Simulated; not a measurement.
Single-point calculation of SiO2

The run: single-point calculation of SiO2 (slab, 3 atoms in the cell). Method and program: DFT PBEsol, scalar-relativistic, plane waves, PAW, no spin polarisation.

Figures and captions count atoms from 1; the log counts them from 0 in places.

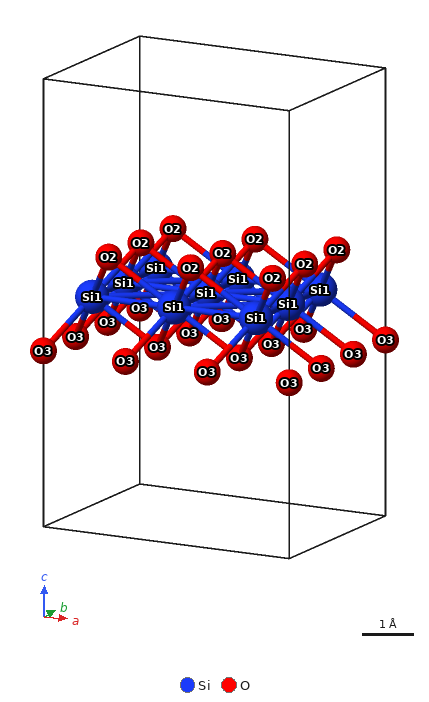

Fig. 1: The structure (ball-and-stick view of the 3 × 3 repeat of the cell, with the vacuum cut short, seen slightly off an axis; atoms are numbered from 1 in the order of the input).

### The input
```yaml
crystal:
  lattice:
    - [2.321001, 0.0, 0.0]
    - [-1.1605, 2.010046, 0.0]
    - [0.0, 0.0, 18.0]
  atoms:
    - { symbol: Si, position: [0.33333333, 0.66666667, 0.5] }
    - { symbol: O, position: [0.66666667, 0.33333333, 0.55311191] }
    - { symbol: O, position: [0.0, 0.0, 0.44688809] }
  periodic: [true, true, false]
basis:
  ecutwfc: 420
kpoints:
  mp_grid: { grid: [12, 12, 1] }
hamiltonian:
  xc: pbesol
scf:
  occupations: { method: gaussian, width: 0.1 }
output:
  forces: true
  stress: true
  eigenvalues: true
```

Launched with:
```bash
dft run input.yaml --threads 4 --pin off --max-ram 11264MiB --backend cpu --events-out ev --progress --plain --runs-dir out
```

### What the program printed
```
Warning: crystal.periodic: the lattice vector that does not repeat stood 0.000° off the slab's normal, 18.000 Å along it as the deck builds it. The run solves the slab on a vector along the normal, 27.624 Å long, with every atom where it was (on the deck's vector they left 16.09 Å outside them, and the widest stretch free of ions among them is 0.96 Å). A fractional position that the run reports is one of the run's cell, which starts as this one, and not of the deck's: it goes into a deck with that cell's vectors. The slab on that cell runs as it stands in a deck that lists each atom with its symbol and moment, types crystal.periodic and leaves out crystal.checkpoint, crystal.saddle_side, crystal.structure_sha256, crystal.space_group, crystal.setting, crystal.reduce_to_primitive, crystal.supercell, crystal.defects and each atom's wyckoff. Where those keys changed the vectors of the plane, lay the indices of each lattice_plane and lattice_line anew on these rows. Along the normal they count this vector already. An outside_sphere can name other atoms there (type this run's as sites). In the order of the run's atom list the slab is: crystal.lattice: [[2.321001, 0.0, 0.0], [-1.1605, 2.010046, 0.0], [0.0, -0.0, 27.62405752]]; position: [0.33333333, 0.66666667, 0.32580297059850605]; position: [0.66666667, 0.33333333, 0.36041100670282705]; position: [0.0, 0.0, 0.29119493449418504];
crystal.periodic: the lattice vector that does not repeat stood 0.000° off the slab's normal, 18.000 Å along it as the deck builds it. The run solves the slab on a vector along the normal, 27.624 Å long, with every atom where it was (on the deck's vector they left 16.09 Å outside them, and the widest stretch free of ions among them is 0.96 Å). A fractional position that the run reports is one of the run's cell, which starts as this one, and not of the deck's: it goes into a deck with that cell's vectors. The slab on that cell runs as it stands in a deck that lists each atom with its symbol and moment, types crystal.periodic and leaves out crystal.checkpoint, crystal.saddle_side, crystal.structure_sha256, crystal.space_group, crystal.setting, crystal.reduce_to_primitive, crystal.supercell, crystal.defects and each atom's wyckoff. Where those keys changed the vectors of the plane, lay the indices of each lattice_plane and lattice_line anew on these rows. Along the normal they count this vector already. An outside_sphere can name other atoms there (type this run's as sites). In the order of the run's atom list the slab is: crystal.lattice: [[2.321001, 0.0, 0.0], [-1.1605, 2.010046, 0.0], [0.0, -0.0, 27.62405752]]; position: [0.33333333, 0.66666667, 0.32580297059850605]; position: [0.66666667, 0.33333333, 0.36041100670282705]; position: [0.0, 0.0, 0.29119493449418504];
Engine: dft, x86_64-unknown-linux-gnu
Pseudopotentials: kind: paw
Pseudopotential: Si, paw, valence charge 4, recommended cutoff 420 eV (normal), Si.paw
Pseudopotential: O, paw, valence charge 6, recommended cutoff 420 eV (normal), O.paw
Functional definition: PBEsol
  exchange = pbesol_x
  correlation = pbesol_c
Crystal: 3 atoms, lattice volume = 128.875 Å³
Basis set: ecut = 420 eV, 2481 PW (Γ), exchange–correlation on 32×32×384 points (8 copies of the dense FFT grid, shifted against one another)
Bands: 12, of which v1, the nominal top of the filled ones, is band 8 counted from 1 (7 counted from 0)
Symmetry: 12 space group operations
Space group: P-3m1 (ITA 164), of the structure as read, at distance tolerance 5.1e-5 Å
k-points: 19 of 144
Non-local potential: Si, projectors of the file, l = 0: 2, l = 1: 2, l = 2: 2
Non-local potential: O, projectors of the file, l = 0: 2, l = 1: 2, l = 2: 1
PAW form: soft (Blöchl's): semilocal exchange-correlation on the pseudo side does not see the compensation charge
PAW frozen core: Si, regenerated for the run's functional, and the local potential with it (the file was generated under x = pbe(κ = 0.804, μ = 0.2195149727645171), c = pbe(β = 0.06672455060314922))
PAW frozen core: O, regenerated for the run's functional, and the local potential with it (the file was generated under x = pbe(κ = 0.804, μ = 0.2195149727645171), c = pbe(β = 0.06672455060314922))
PAW one-centre angular grid: Si, 110 points (default); XC on 64 Gauss nodes
PAW one-centre angular grid: O, 110 points (default); XC on 64 Gauss nodes
Initial density: superposition of atomic densities (neutral atoms: chi_scale 0, normalization atom), corrected by the library's trained network
Initial wavefunctions: pseudopotential atomic-orbital guess
Functional: x = pbesol(κ = 0.804, μ = 0.12345679012345678), c = pbesol(β = 0.046)
SCF iter   1: F=—  HF=-1743.122599 eV  |F-HF|=—  |Δ(HF+E_count)|=         —  Δρ=1.15e-2  dr2=1.17e-1  ethr=1.77e-3  ⟨swp⟩=15.8  Hψ=3313  notcnv=0
preconditioner: auto → none  [insulator: Δε(μ)=7.822 eV  Ē_g=20.325 eV  σ=0.100 eV  W_gap=1.00  n_scr=16 (ndim 8)  ℏωp=13.1 eV  f_vac=0.817  D(μ)=0.00/eV (n_scr^D=0)  ε∞_Penn≈1.4]
SCF iter   2: F=—  HF=-1743.082612 eV  |F-HF|=—  |Δ(HF+E_count)|=   4.00e-2  Δρ=2.28e-3  dr2=3.81e-3  ethr=7.31e-4  ⟨swp⟩=4.0  Hψ=785  notcnv=0
SCF iter   3: F=—  HF=-1743.082217 eV  |F-HF|=—  |Δ(HF+E_count)|=   3.95e-4  Δρ=8.67e-4  dr2=7.53e-4  ethr=2.38e-5  ⟨swp⟩=3.8  Hψ=625  notcnv=0
SCF iter   4: F=—  HF=-1743.082514 eV  |F-HF|=—  |Δ(HF+E_count)|=   2.97e-4  Δρ=2.78e-4  dr2=9.91e-5  ethr=4.71e-6  ⟨swp⟩=3.5  Hψ=558  notcnv=0
SCF iter   5: F=—  HF=-1743.082532 eV  |F-HF|=—  |Δ(HF+E_count)|=   1.78e-5  Δρ=5.18e-5  dr2=1.50e-6  ethr=6.20e-7  ⟨swp⟩=3.7  Hψ=576  notcnv=0
iter 6 met the thresholds in force, and the SCF goes on: an eigenvalue changes by 19.51 meV, over its tolerance of 10.00 meV (output.eigenvalues, Limitations)
SCF iter   6: F=-1743.082538 eV  HF=-1743.082538 eV  |F-HF|=7.22e-8  |Δ(HF+E_count)|=   5.70e-6  Δρ=9.70e-6  dr2=7.40e-8  ethr=6.25e-10  ⟨swp⟩=21.3  Hψ=2488  notcnv=0
SCF iter   7: F=-1743.082538 eV  HF=-1743.082538 eV  |F-HF|=9.21e-10  |Δ(HF+E_count)|=   9.61e-8  Δρ=1.53e-6  dr2=1.53e-9  ethr=4.63e-10  ⟨swp⟩=9.9  Hψ=1724  notcnv=0
SCF 1 converged in 7 iterations: F = -1743.082538 eV  dr2 = 1.53e-9
  greatest PAW one-centre occupation: 0.882 electrons in one spin orbital (limit 2), on the O atom at site 2 (counted from 0), in its partial waves of l = 0
SCF converged after 7 iterations
an eigenvalue changed by more than its tolerance at an iteration that met the thresholds in force, so the SCF went on 1 time: the last check found none over its tolerance
Free energy (F): -1743.082538 eV
Harris-Foulkes:  -1743.082538 eV  (|F-HF|=9.21e-10)
Internal energy: -1743.082538 eV  (E = F + TS)
E sigma→0 (E₀):  -1743.082538 eV
Fermi energy:    -4.630888 eV
--- Per-component energies (eV) ---
  E_band       = -272.180225
  E_kinetic    = 429.517303
  E_local      = -29509.307616  (includes V_loc(G=0)·N_el)
  E_nonlocal   = 125.125625
  E_hartree    = 14504.286892
  E_xc         = -210.726192
  E_vxc        = -247.287727  (∫ρ·V_xc dr)
  E_paw        = -807.974685  (= ΣΔE_a)
  E_vpaw       = -78.807022  (= ΣTr[D̂ρ^β])
  E_aug_tail   = 0.005291  (compensation charges beyond the density's cutoff)
  E_ewald      = 13725.888707
  E_core_change = 0.102136  (= ΣΔE_core)
  E_smearing   = -0.000000  (= −TS)
  E_closure    = 0.000000  (closes the sum)
  Σ components = -1743.082538   (vs F -1743.082538, Δ=0.00e0)
--- Forces (eV/Å), atoms counted from 1 ---
  atom   1  Si     0.00000000     0.00000000     0.00000000
  atom   2  O      0.00000000    -0.00000000     2.45889851
  atom   3  O     -0.00000000     0.00000000    -2.45889851
  max |Σ_I F_I| component: 9.25e-18 eV/Å
--- 2D stress c σ (N/m, compression-positive) ---
       77.231059       0.000000       0.000000
        0.000000      77.231059       0.000000
        0.000000       0.000000       0.000000
  P = ½ c Tr σ = 77.2311 N/m
--- Band table (eV; the first three rows and the last of 19) ---
  k-point 0: bands = ["-33.4185", "-28.8316", "-15.8156", "-10.9031", "-10.2613", "-10.2613", "-8.8689", "-8.8689", "-0.3937 (-0.3967°)", "-0.1804 (-0.1933°)", "0.5171", "0.6269"]
  k-point 1: bands = ["-33.2314", "-28.7081", "-15.6636", "-11.6209", "-10.4356", "-10.1905", "-9.4629", "-8.9759", "-0.1339 (-0.1369°)", "0.0595 (0.0483°)", "0.7772", "0.8736"]
  k-point 2: bands = ["-32.6810", "-28.3592", "-15.2365", "-13.3148", "-11.0341", "-10.8723", "-10.0005", "-9.2733", "0.6264 (0.6236°)", "0.7632 (0.7565°)", "1.5475", "1.6075"]
  k-point 18: bands = ["-27.6082", "-27.6082", "-17.3957", "-16.3016", "-16.3016", "-14.5223", "-10.5524", "-10.5524", "5.0701", "5.1469", "5.1469", "9.5186"]
  ° read free of the cell's end (the report's vacuum.weakly_bound_levels)
```

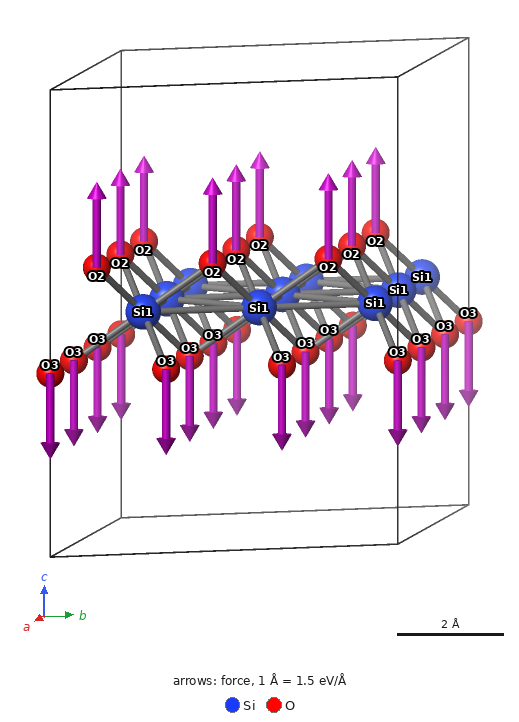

Fig. 2: Forces on the atoms as pink arrows (ball-and-stick view of the 3 × 3 repeat of the cell, with the vacuum cut short, seen slightly off an axis; atoms are numbered from 1 in the order of the input). The largest act on O2, O3 (2.46 eV/Å). The geometry is not a stationary point of this energy.

### Key numbers

- outcome: converged
- electrons treated: 16
- free energy: −1743.0825 eV
- Fermi energy: −4.631 eV
- gap on the k-point mesh: 8.48 eV
- largest force (length of the vector): 2.459 eV/Å
- hardware: 4 threads of Intel Xeon (Granite Rapids), 192 GiB of memory available, shared host
- wall time: 0.67 s (CPU time 2 s)
- peak memory: 0.41 GiB
